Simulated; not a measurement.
# What RbPt (built on the sites of a database entry of LiPt) distorts into, part 2 of 2

Wanted: the energy along a soft mode of RbPt (built on the sites of a database entry of LiPt) and the structure at the end.

DFT PBEsol, scalar-relativistic, plane waves, PAW.

So far, highest frequency on the path or at a solved wavevector (cm⁻¹): step 2 (response at finite wavevector) 208. Also lowest frequency on the path (cm⁻¹): step 2 -67.4.

The structure was built from a prototype and need not be the compound's stable phase.

**6. Relaxation from the frozen mode**

Starting from the lowest point found, all atoms and the cell are let go, so that strain and other modes of the same symmetry can join in.

Contents of input.yaml:

```yaml
crystal:
  lattice:
    - [4.5622738167, 2.6340300163, 0.0]
    - [-1.0e-10, 5.2680600324, 0.0]
    - [0.0, 0.0, 10.8522046204]
  atoms:
    - { symbol: Rb, position: [0.6666666667, 0.6666666667, 0.2914662288] }
    - { symbol: Rb, position: [0.6666666667, 0.6666666667, 0.7085337712] }
    - { symbol: Rb, position: [0.0, 0.0, 0.2292682594] }
    - { symbol: Rb, position: [0.0, 0.0, 0.7707317406] }
    - { symbol: Rb, position: [0.3333333333, 0.3333333333, 0.229267016] }
    - { symbol: Rb, position: [0.3333333333, 0.3333333333, 0.770732984] }
    - { symbol: Pt, position: [0.3840281276, 0.9493078704, 0.0] }
    - { symbol: Pt, position: [0.2826385391, 1.0506921296, 0.5] }
    - { symbol: Pt, position: [0.6666660023, 0.3840282888, 0.0] }
    - { symbol: Pt, position: [0.6666673311, 0.2826383779, 0.5] }
    - { symbol: Pt, position: [-0.0506941299, 0.6666656798, 0.0] }
    - { symbol: Pt, position: [0.0506941299, 0.6666676535, 0.5] }
kpoints:
  mp_grid: { grid: [9, 9, 4] }
hamiltonian:
  xc: pbesol
scf:
  occupations: { method: methfessel_paxton, width: 0.2 }
output:
  forces: true
  stress: true
  eigenvalues: true
relax:
  adjacent_minimum: "off"
  f_tol: 0.002
  max_steps: 120
  cell: { stress_tol: 0.03 }
```

Run with:

```console
$ dft run input.yaml --threads 8 --pin off --max-ram 14336MiB --backend cpu --events-out ev --progress --plain --runs-dir out
```

Numbers of over 12 decimals in the logs are rounded to 6 here.

The program printed:

```text
[...]
Crystal: 12 atoms, lattice volume = 260.825 Å³
Basis set: ecut = 420 eV, 5107 PW (Γ), exchange–correlation on 72×72×150 points (8 copies of the dense FFT grid, shifted against one another)
Bands: 98, of which v1, the nominal top of the filled ones, is band 81 counted from 1 (80 counted from 0)
Symmetry: 12 space group operations
[...]
k-points: 36 of 324 (time reversal used)
[...]
SCF iter   1: F=—  HF=-93599.328861 eV  |F-HF|=—  |Δ(HF+E_count)|=         —  Δρ=9.44e-3  dr2=6.68e-1  ethr=1.77e-3  ⟨swp⟩=7.8  Hψ=14637  notcnv=0
[...]
SCF iter  10: F=-93599.275979 eV  HF=-93599.275979 eV  |F-HF|=6.04e-9  |Δ(HF+E_count)|=   4.78e-8  S|Δr|=    0.00e0  Δρ=1.37e-6  dr2=1.11e-8  ethr=6.17e-11  ⟨swp⟩=9.9  Hψ=14809  notcnv=0
SCF 1 converged in 10 iterations: F = -93599.275979 eV  dr2 = 1.11e-8
[...]
relax step   1: F+E_penalty+E_count = -93599.27597934 eV  Δ(F+E_penalty+E_count) = +0.000e0 eV  max|allowed force component| = 1.234e0 eV/Å  Δτ_max = 0.0000 Å  P = +3.748 GPa  Ω = 260.825 Å³  (10 SCF iters, dr2 threshold 1.00e-7 eV, accepted)
Crystal: 12 atoms, lattice volume = 273.909 Å³
Basis set: ecut = 420 eV, 5287 PW (Γ), exchange–correlation on 72×72×150 points (8 copies of the dense FFT grid, shifted against one another)
[...]
iter 1 solved again at ethr=5.62e-4 eV; its pass at ethr=3.10e-3 eV (dr2=9.11e-1 eV) is discarded
[...]
SCF iter   9: F=-93600.388337 eV  HF=-93600.388338 eV  |F-HF|=5.16e-7  |Δ(HF+E_count)|=   3.00e-7  S|Δr|=    0.00e0  Δρ=6.05e-6  dr2=5.67e-7  ethr=7.41e-10  ⟨swp⟩=7.0  Hψ=14290  notcnv=0
SCF 2 converged in 9 iterations: F = -93600.388337 eV  dr2 = 5.67e-7
[...]
relax step   2: F+E_penalty+E_count = -93600.38833749 eV  Δ(F+E_penalty+E_count) = -1.112e0 eV  max|allowed force component| = 1.243e0 eV/Å  Δτ_max = 0.1998 Å  P = +0.253 GPa  Ω = 273.909 Å³  energy of the carried Pulay correction = -1.698e-3 eV  (9 SCF iters, dr2 threshold 1.20e-6 eV, accepted)
Crystal: 12 atoms, lattice volume = 277.989 Å³
Basis set: ecut = 420 eV, 5431 PW (Γ), exchange–correlation on 72×72×150 points (8 copies of the dense FFT grid, shifted against one another)
[...]
SCF iter   9: F=-93601.153728 eV  HF=-93601.153728 eV  |F-HF|=2.20e-7  |Δ(HF+E_count)|=   3.24e-7  S|Δr|=    0.00e0  Δρ=5.48e-6  dr2=2.83e-7  ethr=7.41e-10  ⟨swp⟩=6.5  Hψ=14160  notcnv=0
SCF 3 converged in 9 iterations: F = -93601.153728 eV  dr2 = 2.83e-7
relax step   3: F+E_penalty+E_count = -93601.15372787 eV  Δ(F+E_penalty+E_count) = -7.654e-1 eV  max|allowed force component| = 7.790e-1 eV/Å  Δτ_max = 0.1950 Å  P = +0.075 GPa  Ω = 277.989 Å³  energy of the carried Pulay correction = -2.211e-3 eV  (9 SCF iters, dr2 threshold 1.20e-6 eV, accepted)
[...]
relax step   4: F+E_penalty+E_count = -93601.64323678 eV  Δ(F+E_penalty+E_count) = -4.895e-1 eV  max|allowed force component| = 4.901e-1 eV/Å  Δτ_max = 0.1952 Å  P = -0.159 GPa  Ω = 283.025 Å³  energy of the carried Pulay correction = -2.833e-3 eV  (9 SCF iters, dr2 threshold 1.20e-6 eV, accepted)
[...]
relax step   5: F+E_penalty+E_count = -93601.76512141 eV  Δ(F+E_penalty+E_count) = -1.219e-1 eV  max|allowed force component| = 9.197e-2 eV/Å  Δτ_max = 0.1281 Å  P = +0.331 GPa  Ω = 286.157 Å³  energy of the carried Pulay correction = -3.214e-3 eV  (8 SCF iters, dr2 threshold 1.20e-6 eV, accepted)
[...]
relax step   6: F+E_penalty+E_count = -93601.76990868 eV  Δ(F+E_penalty+E_count) = -4.787e-3 eV  max|allowed force component| = 3.240e-2 eV/Å  Δτ_max = 0.0383 Å  P = +0.003 GPa  Ω = 288.335 Å³  energy of the carried Pulay correction = -3.477e-3 eV  (8 SCF iters, dr2 threshold 5.29e-7 eV, accepted)
[...]
relax step   7: F+E_penalty+E_count = -93601.77075629 eV  Δ(F+E_penalty+E_count) = -8.476e-4 eV  max|allowed force component| = 4.622e-3 eV/Å  Δτ_max = 0.0089 Å  P = -0.012 GPa  Ω = 288.452 Å³  energy of the carried Pulay correction = -3.491e-3 eV  (8 SCF iters, dr2 threshold 6.56e-8 eV, accepted)
[...]
relax step   8: F+E_penalty+E_count = -93601.77076805 eV  Δ(F+E_penalty+E_count) = -1.176e-5 eV  max|allowed force component| = 6.881e-4 eV/Å  Δτ_max = 0.0003 Å  P = +0.003 GPa  Ω = 288.392 Å³  energy of the carried Pulay correction = -3.484e-3 eV  (7 SCF iters, dr2 threshold 1.34e-9 eV, accepted)
Basis set: ecut = 420 eV, 5599 PW (Γ), exchange–correlation on 80×80×160 points (8 copies of the dense FFT grid, shifted against one another)
[...]
SCF iter   1: F=—  HF=-93601.773385 eV  |F-HF|=—  |Δ(HF+E_count)|=         —  Δρ=1.48e-4  dr2=6.02e-6  ethr=3.35e-6  ⟨swp⟩=3.0  Hψ=23237  notcnv=0
eigensolver tolerance schedule: the retry pair's looser diagonalisation over-reported the residual by 899.28 of it (diagonalisation noise at 34.97 of the residual, at the tolerance the schedule requests for it); recorded, not acted on — ethr = c·dr2/N_el stays at c = 1.0e-1
[...]
SCF iter   2: F=—  HF=-93601.773828 eV  |F-HF|=—  |Δ(HF+E_count)|=   4.43e-4  S|Δr|=    0.00e0  Δρ=7.49e-5  dr2=1.45e-6  ethr=3.72e-9  ⟨swp⟩=2.6  Hψ=6668  notcnv=0
[...]
SCF iter   7: F=-93601.773857 eV  HF=-93601.773857 eV  |F-HF|=0.00e0  |Δ(HF+E_count)|=    0.00e0  S|Δr|=    0.00e0  Δρ=3.07e-8  dr2=1.22e-11  ethr=1.00e-12  ⟨swp⟩=4.7  Hψ=12057  notcnv=0
SCF 9 converged in 7 iterations: F = -93601.773857 eV  dr2 = 1.22e-11
relax step   9: F+E_penalty+E_count = -93601.77385665 eV  Δ(F+E_penalty+E_count) = -3.089e-3 eV  max|allowed force component| = 1.280e-3 eV/Å  Δτ_max = 0.0000 Å  P = +0.001 GPa  Ω = 288.392 Å³  stress off target by 4.06e-3 GPa  SCF on the basis re-selected at this cell (its energy is not comparable with the rows above)  (7 SCF iters)
basis re-selected at this cell: Δ(F+E_penalty+E_count) = -3.089e-3 eV, ΔP = -0.002 GPa vs the last step (what re-selecting the basis moved, of the pressure what is left beyond the Pulay correction that the steps carried, after the strain that the cell walked since its last selection, with what the two solves' SCF thresholds leave and, on support functions, any second-order correction that the steps lacked; it is no measure of the basis error at this ecutwfc). The dense FFT grid was sized anew with the basis: this SCF ran on 40×40×80 points, the steps before it on 36×36×75, so part of this shift can come from that change (see relax.cell in the input reference). [rest of the remark cut]
SCF converged after 7 iterations
[...]
Free energy (F): -93601.773857 eV
[...]
Internal energy: -93601.760094 eV  (E = F + TS)
E sigma→0 (E₀):  -93601.770416 eV
Entropy (-TS):   -0.013762 eV (-1.147 meV/atom)
Fermi energy:    12.207446 eV
[...]
--- Forces (eV/Å), atoms counted from 1 ---
  atom   1  Rb     0.00000000     0.00000000    -0.00061553
  atom   2  Rb     0.00000000     0.00000000     0.00061553
  atom   3  Rb    -0.00000000    -0.00000000     0.00035228
  atom   4  Rb    -0.00000000    -0.00000000    -0.00035228
  atom   5  Rb     0.00000000     0.00000000     0.00035228
  atom   6  Rb     0.00000000     0.00000000    -0.00035228
  atom   7  Pt     0.00110858    -0.00064004    -0.00000000
  atom   8  Pt    -0.00006784     0.00003917     0.00000000
  atom   9  Pt    -0.00000000     0.00128008     0.00000000
  atom  10  Pt     0.00000000    -0.00007834     0.00000000
  atom  11  Pt    -0.00110858    -0.00064004     0.00000000
  atom  12  Pt     0.00006784     0.00003917     0.00000000
  max |Σ_I F_I| component: 3.61e-17 eV/Å
--- Stress (GPa, compression-positive) ---
       -0.000449       0.000000       0.000000
        0.000000      -0.000449       0.000000
        0.000000       0.000000       0.004063
  P = ⅓ Tr σ = 0.0011 GPa (0.011 kbar)
--- Band table (eV; the first three rows and the last of 36) ---
  k-point 0: bands = [... 77 lower, 11.4341, 11.8722, 11.8722, 13.5955, 13.7253, 13.9059, 14.2849, 14.2849, ... 13 higher]
  k-point 1: bands = [... 77 lower, 11.7209, 11.8721, 11.8721, 13.3044, 13.5955, 13.9130, 14.0568, 14.0568, ... 13 higher]
  k-point 2: bands = [... 77 lower, 11.8719, 11.8719, 12.4793, 12.5279, 13.5955, 13.9180, 13.9180, 13.9202, ... 13 higher]
  k-point 35: bands = [... 77 lower, 11.0357, 11.0915, 11.4023, 11.6558, 11.6558, 12.2245, 12.7111, 13.4049, ... 13 higher]
--- Relaxed structure (8 steps of the walk, 8 accepted, 1 SCFs on fresh bases) ---
  F+E_penalty+E_count = -93601.77385665 eV   max|allowed force component| = 1.280e-3 eV/Å   (the final SCF, on the basis selected at the relaxed cell)
  cell:  # Å, volume = 288.3925 Å³
    - [4.716891, 2.723298, 0.0]
    - [-1.1138634096332258e-10, 5.446596, 0.0]
    - [0.0, 0.0, 11.225429]
  atoms:
    - { symbol: Rb, position: [0.666667, 0.666667, 0.342620] }
    - { symbol: Rb, position: [0.666667, 0.666667, 0.657380] }
    - { symbol: Rb, position: [-1.0938069909787232e-17, -5.439912409050319e-19, 0.221060] }
[...]
- { symbol: Rb, position: [0.333333, 0.333333, 0.221060] }
    - { symbol: Rb, position: [0.333333, 0.333333, 0.778940] }
    - { symbol: Pt, position: [0.383417, 0.949917, 1.0656657866033169e-19] }
    - { symbol: Pt, position: [0.166745, 1.166589, 0.500000] }
    - { symbol: Pt, position: [0.666667, 0.383417, 1.0656657866033169e-19] }
    - { symbol: Pt, position: [0.666667, 0.166745, 0.500000] }
    - { symbol: Pt, position: [-0.050083, 0.666667, 1.0656657866033169e-19] }
    - { symbol: Pt, position: [0.166589, 0.666667, 0.500000] }
```

It took 51 s on 8 threads of Intel Xeon 6975P-C (Granite Rapids), shared host; peak memory 1.9 GiB.

The steps of the relaxation:

```tsv
step	energy less that of the first step (eV)	largest force component (eV/Å)	pressure (GPa)	volume (Å³)
1	0.0000	1.2342	3.75	260.83
2	-1.1124	1.2430	0.25	273.91
3	-1.8777	0.7790	0.07	277.99
4	-2.3673	0.4901	-0.16	283.02
5	-2.4891	0.0920	0.33	286.16
6	-2.4939	0.0324	0.00	288.34
7	-2.4948	0.0046	-0.01	288.45
8	-2.4948	0.0007	0.00	288.39
9*	-2.4979	0.0013	0.00	288.39
```

Relaxation steps marked * repeat the geometry before them on a plane-wave basis chosen anew for their cell, so energy and pressure can jump there.

Forces are held to the 12 operations that the run works with; a distortion that breaks them can't arise in this run.

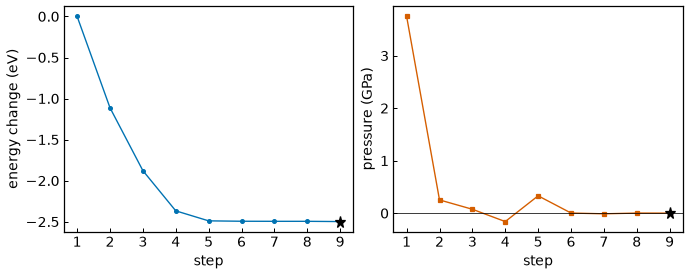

Energy and pressure along the relaxation. Stars mark steps on a basis chosen anew.

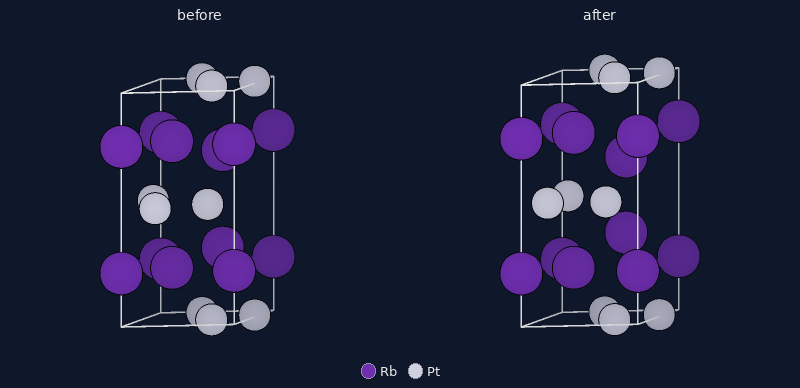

Before and after, at one scale.

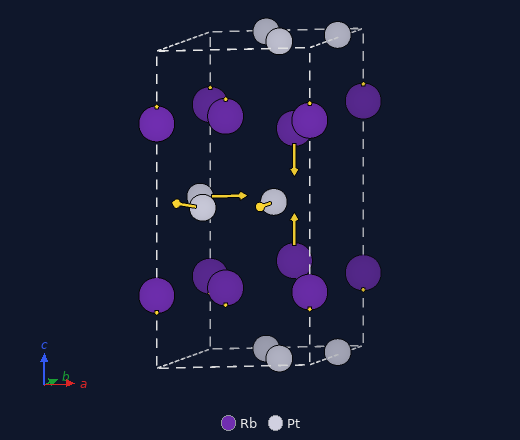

Displacements in the relaxation, exaggerated, measured against the changing cell; the longest in the cell stands for 0.63 Å. Some periodic images of atoms are drawn too.

```tsv
conventional cell, symmetrised	before	after	change
a (Å)	5.268	5.447	+3.4 %
b (Å)	5.268	5.447	+3.4 %
c (Å)	10.852	11.225	+3.4 %
volume (Å³/atom)	21.74	24.03	+10.6 %
```

The atoms that moved most (Å, as changes of fractional coordinates times the final cell):

```tsv
atom	dx	dy	dz	length
Pt8	-0.547	0.316	0.000	0.631
Pt10	0.000	-0.631	0.000	0.631
Pt12	0.547	0.316	0.000	0.631
Rb2	0.000	0.000	-0.574	0.574
Rb1	0.000	0.000	0.574	0.574
Rb4	0.000	0.000	0.092	0.092
Rb3	0.000	0.000	-0.092	0.092
Rb6	0.000	0.000	0.092	0.092
```

Final coordinates:

```xyz
12
Lattice="4.7169 2.7233 0.0000 0.0000 5.4466 0.0000 0.0000 0.0000 11.2254" Properties=species:S:1:pos:R:3 pbc="T T T"
Rb    3.1446    5.4466    3.8461
Rb    3.1446    5.4466    7.3794
Rb    0.0000    0.0000    2.4815
Rb    0.0000    0.0000    8.7439
Rb    1.5723    2.7233    2.4815
Rb    1.5723    2.7233    8.7439
Pt    1.8085    6.2180    0.0000
Pt    0.7865    6.8080    5.6127
Pt    3.1446    3.9038    0.0000
Pt    3.1446    2.7237    5.6127
Pt   -0.2362    3.4947    0.0000
Pt    0.7858    4.0847    5.6127
```

This step gave:

```
pressure        : 0.001055 GPa
volume per atom : 24.03 Å³
```

The distorted start has space group P-62m; the relaxation ends in P-62m.

**7. Outcome**

* unstable mode of the parent: q = (0.333, 0.333, -0.5), 67i cm⁻¹
* depth at the lowest point sampled: 51.3 meV/atom
* largest atomic shift at that point: 0.45 Å
* space group reached (within 0.01 Å): P-62m
* energy gained over the parent (first relaxation, on the mesh of the frozen mode): 259 meV/atom
* volume per atom, phase reached: 24.0 Å³

What this shows: Along this mode the structure falls into P-62m, 259 meV/atom below the parent. At the parent's cell the well is 51.34 meV/atom deep on the steps tried, with its lowest point at a shift of 0.45 Å. Relaxing atoms and cell changes the gain by +207.80 meV/atom against the lowest step (energies at zero smearing). Most of the total comes from this relaxation. The modes of the phase reached were not computed on this path. Of the 2 patterns followed to their end from this parent, this one reaches the lowest energy. Each path keeps the symmetry of its pattern, so a lower phase may lie along a pattern not tried. With no gap, or one that is small against the smearing, the frequencies hang on the k mesh and the smearing, most of all near Kohn anomalies. The phonon runs are without spin polarisation, although the cell has an odd electron count. The volume moved by more than a tenth on the k mesh of the start, so the energy gain is rough. Spin-orbit coupling is left out, which can matter for the heavy elements here. A phonon run warned that its eigensolver left some bands unconverged in a pass. The starting cell was built on a prototype and not taken from a measurement, so the phase need not exist.

[Logs are printed without paths, hosts, clocks, repeated set-up lines and the standing remarks that a program may print on its own settings, such as how far it seeks lower states.]

[Hosts, paths, dates, database ids (printed as entryN), source tags and the programs' standing remarks are cut or masked in the printed files.]
